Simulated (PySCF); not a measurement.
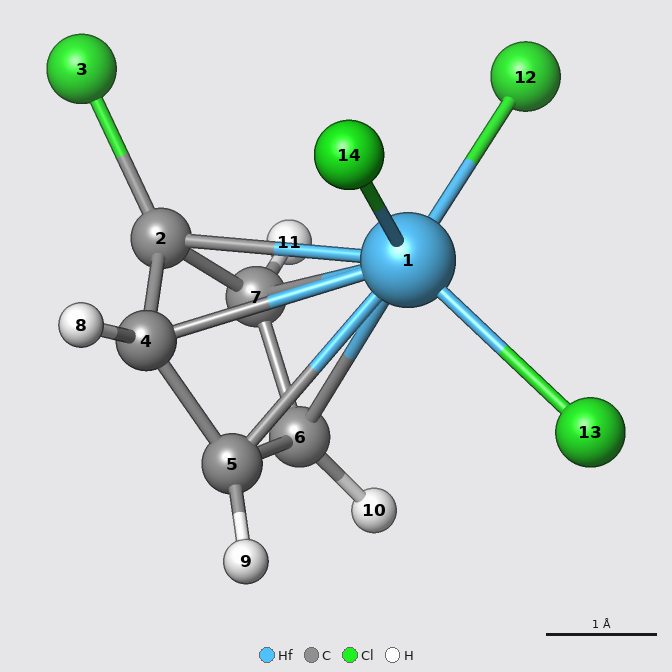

The view is orthographic, and the bar gives the scale. The species is neutral and a spin singlet. Computed geometry: PBE0-D3(BJ)/def2-SVP optimisation. No frequency run is at hand to confirm it as a minimum.

Give an XYZ file in the frame of the picture: x to the right, y up, z towards the viewer, origin at the mean of the atomic positions.

```xyz
14
C5H4Cl4Hf
Hf   1.09   0.50   0.64
C   -1.17   0.70  -0.44
Cl  -1.89   2.25  -0.49
C   -1.30  -0.23   0.61
C   -0.52  -1.36   0.28
C    0.10  -1.12  -0.97
C   -0.30   0.17  -1.42
H   -1.90  -0.09   1.51
H   -0.39  -2.26   0.89
H    0.78  -1.79  -1.49
H    0.01   0.67  -2.34
Cl   2.17   2.18  -0.61
Cl   2.76  -1.08   1.14
Cl   0.55   1.46   2.71
```

Timing: the PBE0-D3(BJ)/def2-SVP geometry optimisation behind this (14 atoms in its input) took 7.6 min on one thread of Arm Neoverse V1, with a peak memory of 1 GiB. The host was shared with other jobs.
